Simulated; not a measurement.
CH$_{5}$NOSi

Input

```
crystal:
  periodic: [false, false, false]
  atoms:
    - {symbol: N, position_ang: [-0.969231, 0.915643, 0.994741]}
    - {symbol: Si, position_ang: [-0.432925, -0.597463, 1.603964]}
    - {symbol: C, position_ang: [0.770244, -0.613983, -0.898204]}
    - {symbol: O, position_ang: [0.480177, -1.178671, 0.355742]}
    - {symbol: H, position_ang: [-1.559704, 1.506502, 1.559083]}
    - {symbol: H, position_ang: [-0.770037, 1.333174, 0.097816]}
    - {symbol: H, position_ang: [1.299055, 0.340276, -0.795367]}
    - {symbol: H, position_ang: [1.411983, -1.302518, -1.451007]}
    - {symbol: H, position_ang: [-0.141163, -0.449260, -1.483867]}
basis:
  gaussian: {orbitals: def2-TZVPP}
hamiltonian: {xc: pbe0, dispersion: d4}
output: {orbitals: {seedname: orbitals}}
```

Launched as:

```sh
dft run in.yaml --threads 2 --pin off --events-out ev --progress --plain --max-ram 4352MiB
```

Geometry: PBE0-D4/def2-TZVP.

Level of theory: RKS PBE0-D4/def2-TZVPP.

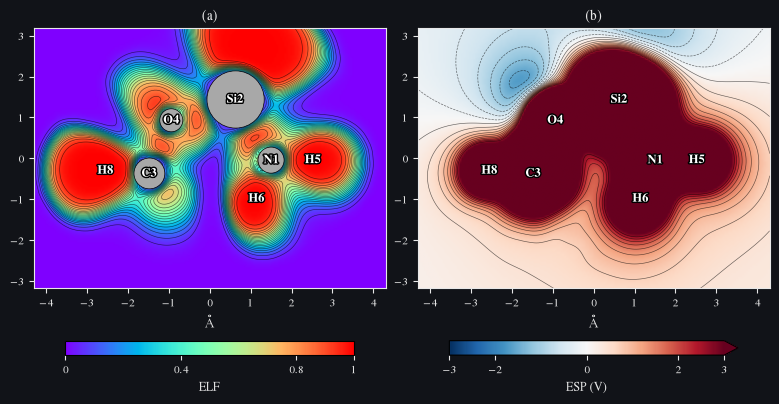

Figure 1. (a) electron localisation function; (b) electrostatic potential on the plane of atoms Si2, N1 and H6. Grey discs cover the atomic cores in the ELF map.

> What does the map show?

The section cuts through N, Si, C, O and H sites.
C–O (1.41 Å): the ELF peaks at about 0.90 between the atoms: a shared but strongly polarised pair.
Si–O (1.65 Å): the ELF peaks at about 0.85 between the atoms: a shared but strongly polarised pair.
Si–N (1.72 Å): the ELF peaks at about 0.90 between the atoms (a shared but strongly polarised pair).
N–H (1.01 Å): the ELF climbs to about 1 towards the hydrogen, as it does in any bond to H; an ordinary covalent bond to hydrogen.
C–H (1.09 Å): the ELF climbs to about 1 towards the hydrogen; an ordinary covalent bond to hydrogen.
The ELF also peaks beside O4 and Si2, away from the bonds: lone-pair regions.
In this plane, outside the dense part of the molecule, the potential is most negative (−1.7 V) near O4.

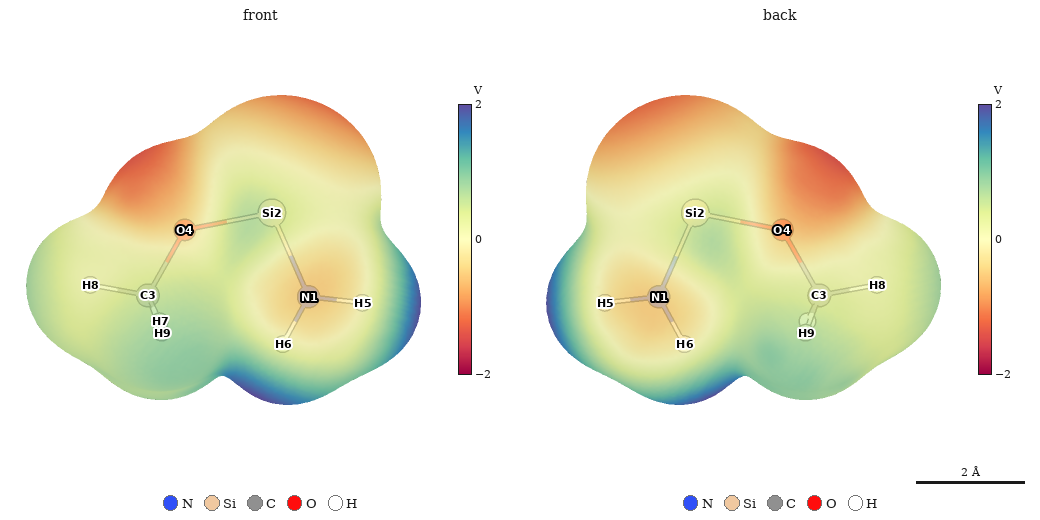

Figure 2. The electrostatic potential painted on the density surface at 0.002 e/bohr³, seen from the front and from behind; red is negative and blue positive.

> Describe the electrostatic potential map.

The most negative region (about −1.3 V) lies over O4, the most positive (about +2.0 V) over H5 and H6. O4 is a likely acceptor of a hydrogen bond.

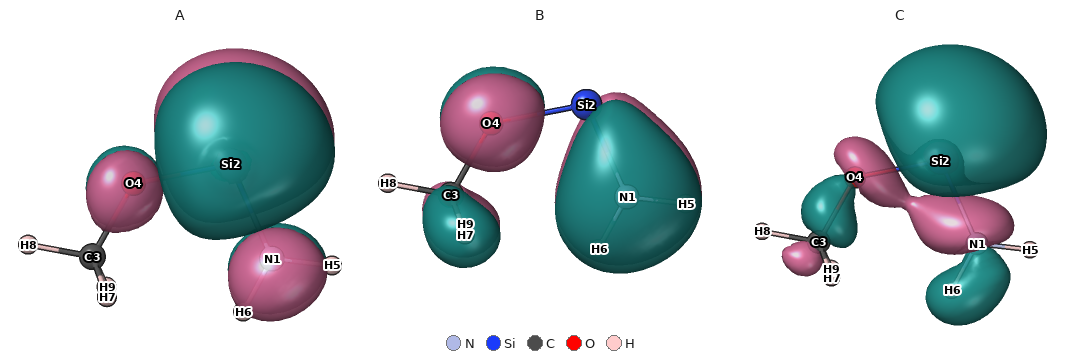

Figure 3. Three frontier orbitals at ±0.08 Å⁻³ᐟ² (teal and pink are the two phases), in no order.

> Which picture is the HOMO−1, the HOMO and the LUMO?

B is the HOMO−1 (−8.01 eV). Its weight (Hirshfeld) is mainly on N1 (about 55 %) and O4 (about 20 %); largely a combination of lone pairs on N1 and O4. C is the HOMO (−6.68 eV). It lies mainly on Si2 (about 80 %) and N1 (about 10 %). A is the LUMO (−0.62 eV). It lies mainly on Si2 (about 75 %), N1 (about 10 %) and O4 (about 10 %).

> What is the HOMO–LUMO gap?

6.06 eV between the orbital energies.

Cost: the PBE0-D4/def2-TZVPP single point behind this (9 atoms in its input) needed 3.2 s of wall time on 2 threads of Arm Neoverse V1. The host was shared with other jobs. The program was a development build.
